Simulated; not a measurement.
# Run report: CuO, single-point calculation (part 1 of 2)

CuO (R-3m, 8 atoms in the cell), computed with DFT PBE+U, scalar-relativistic, plane waves, PAW, Ueff = 4 eV on Cu d, spin-polarised.

The structure was built on a prototype by a generator; it need not be a known phase. It belongs to a series of runs on one base structure; here: antiferromagnetic, doubled cell, propagation vector (1/2, 1/2, 1/2). Figures and captions count atoms from 1; the log counts them from 0 in places.

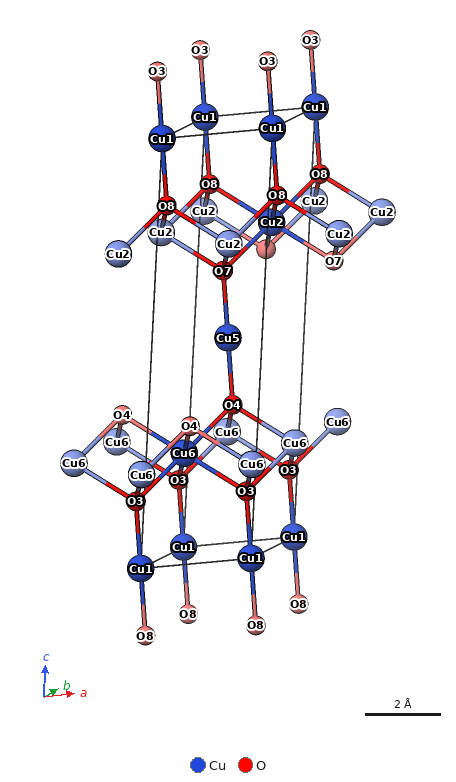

*The structure as given in the input (ball-and-stick view of the reduced cell, seen slightly off an axis; neighbours outside the cell are drawn fainter; atoms are numbered from 1 in the order of the input). An atom can appear more than once, as a periodic image.*

Near neighbours in the periodic cell (some may lie outside the picture): Cu has 2 O at 1.84 Å; Cu has 6 O at 2.02 Å; O has 4 Cu at 1.84 to 2.02 Å.

**Input file**
```yaml
crystal:
  lattice:
    - [1.5038807647, -0.8682659644, 11.5254488026]
    - [-1.5038807647, -0.8682659644, 11.5254488026]
    - [0.0, -3.4730638574, 11.5254488026]
  atoms:
    - { symbol: Cu, position: [1.0, 1.0, 0.0] }
    - { symbol: Cu, position: [0.5, 0.5, 0.75], spin: 1.0 }
    - { symbol: O, position: [0.1065872859, 0.1065872859, 0.9467063571] }
    - { symbol: O, position: [0.8934127141, 0.8934127141, 0.5532936429] }
    - { symbol: Cu, position: [1.0, 1.0, 0.5] }
    - { symbol: Cu, position: [0.5, 0.5, 0.25], spin: -1.0 }
    - { symbol: O, position: [0.1065872859, 0.1065872859, 0.4467063571] }
    - { symbol: O, position: [0.8934127141, 0.8934127141, 0.0532936429] }
basis:
  ecutwfc: 420
kpoints:
  mp_grid: { grid: [18, 18, 9] }
hamiltonian:
  xc: pbe
  hubbard: { sites: [{ species: Cu, l: d, u_eff: 4.0 }] }
scf:
  occupations: { method: gaussian, width: 0.1 }
output:
  forces: true
  stress: true
  eigenvalues: true
  populations: true
magnetization:
  spin_polarized: true
```

Launched with:
```bash
dft run input.yaml --threads 1 --pin off --max-ram 2560MiB --backend cpu --events-out ev --progress --plain --runs-dir out
```

**What the program printed**
```
basis.fft_grid_basis auto: the FFT boxes are laid along the combinations [[1, 0, -1], [0, 1, -1], [1, 1, -1]] of the cell's own vectors, 3.008, 3.008 and 11.656 Å long. The dense box has 24×24×80 points. Along the cell's own vectors, as sized, it would have 80×80×81, 11.25 times as many. basis.fft_grid_basis: typed keeps the cell's own vectors: state it where this run's energies or levels are differenced outside the engine with another run's, or held beside a run that keeps those vectors.
Cu: projections on atomic orbitals take those of the free atom [Ne] 3s2 3p6 3d10 4s1, of charge +0.00 (hamiltonian.pseudopotentials.projection_atoms); the dataset's partial waves leave at most 2.0e-6 of an orbital's norm unspanned inside its sphere
O: projections on atomic orbitals take those of the free atom [He] 2s2 2p4, of charge +0.00 (hamiltonian.pseudopotentials.projection_atoms); the dataset's partial waves leave at most 1.9e-8 of an orbital's norm unspanned inside its sphere
Engine: dft, aarch64-unknown-linux-gnu
Pseudopotentials: kind: paw
Pseudopotential: Cu, paw, valence charge 19, recommended cutoff 420 eV (normal), Cu.paw
Pseudopotential: O, paw, valence charge 6, recommended cutoff 420 eV (normal), O.paw
Functional definition: PBE
  parameter kappa = 0.804
  parameter beta = 0.06672455060314922
  exchange = pbe_x(kappa = kappa, mu = beta*pi^2/3)
  correlation = pbe_c(beta = beta)
Crystal: 8 atoms, lattice volume = 90.297 Å³
Basis set: ecut = 420 eV, 1695 PW (Γ), FFT grids on a1−a3, a2−a3, a1+a2−a3, exchange–correlation on 48×48×160 points (8 copies of the dense FFT grid, shifted against one another)
Bands: 62, of which v1, the nominal top of the filled ones, is band 50 counted from 1 (49 counted from 0)
Symmetry: 12 space group operations
Space group: R-3m (ITA 166), of the structure as read, at distance tolerance 4.5e-5 Å
Magnetic group: BNS 166.102 (UNI 1332), of the structure as read, at distance tolerance 4.5e-5 Å
k-points: 290 of 2916
Non-local potential: Cu, projectors of the file, l = 0: 3, l = 1: 2, l = 2: 3, l = 3: 1
Non-local potential: O, projectors of the file, l = 0: 2, l = 1: 2, l = 2: 1
PAW form: soft (Blöchl's): semilocal exchange-correlation on the pseudo side does not see the compensation charge
PAW one-centre angular grid: Cu, 590 points (default); XC on 64 Gauss nodes
PAW one-centre angular grid: O, 110 points (default); XC on 64 Gauss nodes
Initial density: superposition of atomic densities (chi_scale 0.1, normalization cell, long waves kept (reshape's long-wave potential 0.42 eV rms))
Starting moments: Σ|m| = 2 μB on 2 of 8 sites
Starting magnetic order: antiferromagnet; a translation exchanges its spin sublattices: spin-degenerate at every k-point
Initial wavefunctions: pseudopotential atomic-orbital guess
Functional: x = pbe(κ = 0.804, μ = 0.2195149727645171), c = pbe(β = 0.06672455060314922)
SCF iter   1: F=—  HF=-28760.738860 eV  |F-HF|=—  |Δ(HF+E_count)|=         —  Δρ=5.78e-2 (↑5.78e-2 ↓5.78e-2)  dr2=9.16e0  dr2_m=1.05e0  M=0.000 μB ∫|m|=1.468 μB  β_m=0.30  ethr=3.10e-3  ⟨swp⟩=5.1  Hψ=57581  notcnv=0  defer=150
preconditioner: auto → Kerker (q_TF=auto, 2.775 Å⁻¹)  [metal: Δε(μ)=0.002 eV  Ē_g=12.856 eV  σ=0.100 eV  W_gap=0.01  n_scr=40 (ndim 8)  ℏωp=32.2 eV  f_vac=0.012  D(μ)=7.13/eV (n_scr^D=78)]
spin=Collinear: Kerker preconditioning applied to the charge; magnetization (m = ρ↑ − ρ↓) channel mixes plain (no charge-response kernel on spin).
SCF iter   2: F=—  HF=-28760.212635 eV  |F-HF|=—  |Δ(HF+E_count)|=   5.26e-1  Δρ=3.08e-2 (↑3.08e-2 ↓3.08e-2)  dr2=3.08e0  dr2_m=3.87e-1  M=0.000 μB ∫|m|=1.790 μB  β_m=0.30  ethr=3.10e-3  ⟨swp⟩=2.0  Hψ=29780  notcnv=0  defer=1413
SCF iter   3: F=—  HF=-28760.324948 eV  |F-HF|=—  |Δ(HF+E_count)|=   1.12e-1  Δρ=1.98e-2 (↑1.98e-2 ↓1.98e-2)  dr2=1.70e0  dr2_m=1.50e-1  M=0.000 μB ∫|m|=2.226 μB  β_m=0.30  ethr=3.08e-3  ⟨swp⟩=2.0  Hψ=22658  notcnv=0  defer=1413
SCF iter   4: F=—  HF=-28760.294263 eV  |F-HF|=—  |Δ(HF+E_count)|=   3.07e-2  Δρ=2.36e-2 (↑2.36e-2 ↓2.36e-2)  dr2=6.30e-1  dr2_m=1.76e-1  M=0.000 μB ∫|m|=2.260 μB  β_m=0.30  ethr=1.70e-3  ⟨swp⟩=2.2  Hψ=25405  notcnv=0  defer=1413
SCF iter   5: F=—  HF=-28760.359276 eV  |F-HF|=—  |Δ(HF+E_count)|=   6.50e-2  Δρ=1.45e-2 (↑1.45e-2 ↓1.45e-2)  dr2=2.69e-1  dr2_m=1.52e-1  M=0.000 μB ∫|m|=2.686 μB  β_m=1.00  ethr=6.30e-4  ⟨swp⟩=2.1  Hψ=30338  notcnv=0  defer=1415
SCF iter   6: F=—  HF=-28760.388073 eV  |F-HF|=—  |Δ(HF+E_count)|=   2.88e-2  Δρ=1.21e-2 (↑1.21e-2 ↓1.21e-2)  dr2=2.69e-1  dr2_m=3.07e-2  M=0.000 μB ∫|m|=2.866 μB  β_m=0.30  ethr=2.69e-4  ⟨swp⟩=2.0  Hψ=28014  notcnv=0  defer=1415
SCF iter   7: F=—  HF=-28760.461817 eV  |F-HF|=—  |Δ(HF+E_count)|=   7.37e-2  Δρ=8.36e-3 (↑8.36e-3 ↓8.36e-3)  dr2=1.07e-1  dr2_m=2.57e-2  M=0.000 μB ∫|m|=2.977 μB  β_m=1.00  ethr=2.69e-4  ⟨swp⟩=2.9  Hψ=31191  notcnv=0  defer=1401
SCF iter   8: F=—  HF=-28760.483205 eV  |F-HF|=—  |Δ(HF+E_count)|=   2.14e-2  Δρ=5.39e-3 (↑5.39e-3 ↓5.39e-3)  dr2=3.17e-2  dr2_m=1.59e-2  M=0.000 μB ∫|m|=3.171 μB  β_m=1.00  ethr=1.07e-4  ⟨swp⟩=2.3  Hψ=25188  notcnv=0  defer=1401
SCF iter   9: F=—  HF=-28760.521282 eV  |F-HF|=—  |Δ(HF+E_count)|=   3.81e-2  Δρ=1.15e-2 (↑1.15e-2 ↓1.15e-2)  dr2=1.71e-1  dr2_m=6.36e-2  M=0.000 μB ∫|m|=3.434 μB  β_m=1.00  ethr=3.17e-5  ⟨swp⟩=2.0  Hψ=25962  notcnv=0  defer=1401
SCF iter  10: F=—  HF=-28760.529207 eV  |F-HF|=—  |Δ(HF+E_count)|=   7.92e-3  Δρ=5.48e-3 (↑5.48e-3 ↓5.48e-3)  dr2=8.41e-2  dr2_m=3.15e-3  M=0.000 μB ∫|m|=3.513 μB  β_m=1.00  ethr=3.17e-5  ⟨swp⟩=2.0  Hψ=35850  notcnv=0  defer=1412
SCF iter  11: F=—  HF=-28760.551131 eV  |F-HF|=—  |Δ(HF+E_count)|=   2.19e-2  Δρ=4.09e-3 (↑4.09e-3 ↓4.09e-3)  dr2=4.87e-2  dr2_m=7.91e-4  M=0.000 μB ∫|m|=3.555 μB  β_m=0.30  ethr=3.17e-5  ⟨swp⟩=1.0  Hψ=16601  notcnv=0  defer=1412
Mixer restart at iter 11: flushing history
spin-set hold released at iteration 11 (site moments contracting): the magnetisation degrees of freedom join the quasi-Newton model from the next iteration; the mixer history was flushed
SCF iter  12: F=—  HF=-28760.568063 eV  |F-HF|=—  |Δ(HF+E_count)|=   1.69e-2  Δρ=1.43e-3 (↑1.43e-3 ↓1.43e-3)  dr2=6.52e-3  dr2_m=6.20e-4  M=0.000 μB ∫|m|=3.558 μB  β_m=0.47  ethr=3.17e-5  ⟨swp⟩=2.0  Hψ=25075  notcnv=0  defer=1412
SCF iter  13: F=—  HF=-28760.589375 eV  |F-HF|=—  |Δ(HF+E_count)|=   2.13e-2  Δρ=5.74e-3 (↑5.74e-3 ↓5.74e-3)  dr2=7.13e-2  dr2_m=9.70e-3  M=0.000 μB ∫|m|=3.641 μB  β_m=0.12  ethr=6.52e-6  ⟨swp⟩=2.0  Hψ=33894  notcnv=0  defer=1461  recentre
SCF iter  14: F=—  HF=-28760.579004 eV  |F-HF|=—  |Δ(HF+E_count)|=   1.04e-2  Δρ=1.01e-3 (↑1.01e-3 ↓1.01e-3)  dr2=2.45e-3  dr2_m=5.13e-4  M=0.000 μB ∫|m|=3.580 μB  β_m=0.40  ethr=6.52e-6  ⟨swp⟩=2.0  Hψ=31997  notcnv=0  defer=1463
SCF iter  15: F=—  HF=-28760.585867 eV  |F-HF|=—  |Δ(HF+E_count)|=   6.86e-3  Δρ=8.97e-4 (↑8.97e-4 ↓8.97e-4)  dr2=7.55e-4  dr2_m=3.62e-4  M=0.000 μB ∫|m|=3.628 μB  β_m=0.55  ethr=2.45e-6  ⟨swp⟩=2.0  Hψ=32369  notcnv=0  defer=1486
SCF iter  16: F=—  HF=-28760.586014 eV  |F-HF|=—  |Δ(HF+E_count)|=   1.46e-4  Δρ=5.46e-4 (↑5.46e-4 ↓5.46e-4)  dr2=3.69e-4  dr2_m=1.01e-4  M=0.000 μB ∫|m|=3.626 μB  β_m=0.78  ethr=7.55e-7  ⟨swp⟩=2.0  Hψ=27343  notcnv=0  defer=1480
SCF iter  17: F=—  HF=-28760.586179 eV  |F-HF|=—  |Δ(HF+E_count)|=   1.66e-4  Δρ=7.12e-4 (↑7.12e-4 ↓7.12e-4)  dr2=7.46e-4  dr2_m=1.41e-4  M=0.000 μB ∫|m|=3.625 μB  β_m=0.67  ethr=3.69e-7  ⟨swp⟩=2.0  Hψ=30227  notcnv=0  defer=1480
SCF iter  18: F=—  HF=-28760.586044 eV  |F-HF|=—  |Δ(HF+E_count)|=   1.35e-4  Δρ=1.15e-4 (↑1.15e-4 ↓1.15e-4)  dr2=2.11e-5  dr2_m=7.12e-6  M=0.000 μB ∫|m|=3.627 μB  β_m=0.84  ethr=3.69e-7  ⟨swp⟩=2.0  Hψ=30725  notcnv=0  defer=1480
SCF iter  19: F=—  HF=-28760.586054 eV  |F-HF|=—  |Δ(HF+E_count)|=   1.01e-5  Δρ=1.31e-4 (↑1.31e-4 ↓1.31e-4)  dr2=3.91e-5  dr2_m=4.98e-6  M=0.000 μB ∫|m|=3.629 μB  β_m=0.84  ethr=2.11e-8  ⟨swp⟩=2.2  Hψ=23307  notcnv=0  defer=1480
SCF iter  20: F=—  HF=-28760.586052 eV  |F-HF|=—  |Δ(HF+E_count)|=   1.73e-6  Δρ=5.21e-5 (↑5.21e-5 ↓5.21e-5)  dr2=9.04e-6  dr2_m=4.97e-7  M=0.000 μB ∫|m|=3.629 μB  β_m=0.76  ethr=2.11e-8  ⟨swp⟩=2.2  Hψ=23400  notcnv=0  defer=1480
SCF iter  21: F=—  HF=-28760.586052 eV  |F-HF|=—  |Δ(HF+E_count)|=   8.41e-7  Δρ=1.25e-5 (↑1.25e-5 ↓1.25e-5)  dr2=3.78e-7  dr2_m=3.72e-8  M=0.000 μB ∫|m|=3.628 μB  β_m=0.79  ethr=9.04e-9  ⟨swp⟩=1.1  Hψ=16334  notcnv=0  defer=1480
SCF iter  22: F=-28760.586052 eV  HF=-28760.586052 eV  |F-HF|=2.40e-8  |Δ(HF+E_count)|=   5.17e-9  Δρ=4.03e-6 (↑4.03e-6 ↓4.03e-6)  dr2=3.64e-8  dr2_m=1.54e-9  M=0.000 μB ∫|m|=3.628 μB  ethr=1.00e-10  ⟨swp⟩=8.2  Hψ=74071  notcnv=0
SCF 1 converged in 22 iterations: F = -28760.586052 eV  dr2 = 3.64e-8
  greatest PAW one-centre occupation: 1.000 electrons in one spin orbital (limit 2), on the Cu atom at site 4 (counted from 0), in its partial waves of l = 0
```

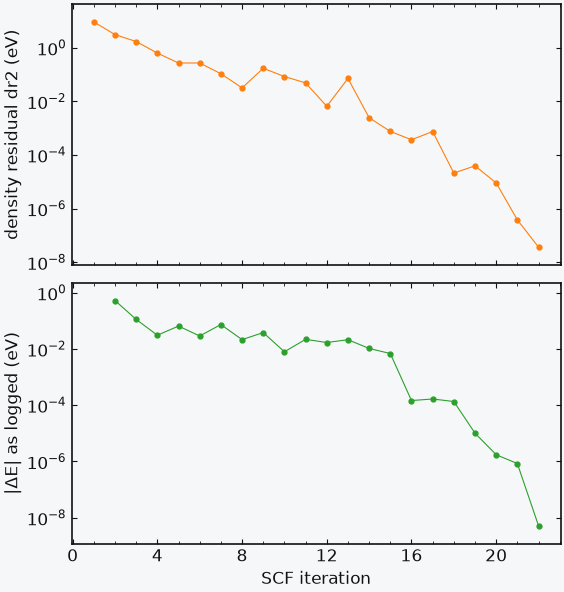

*Convergence of the self-consistent field: density residual dr2 and size of the energy change against the SCF iteration.*

The residual falls unevenly and jumps up by a factor of two or more 3 times on the way down.

The PBE+U single point behind this (8 atoms in its input) took 4.4 min (wall time) on one thread of Arm Neoverse V1, with a peak memory of 2.3 GiB. The host was shared with other jobs. The program was a development build.
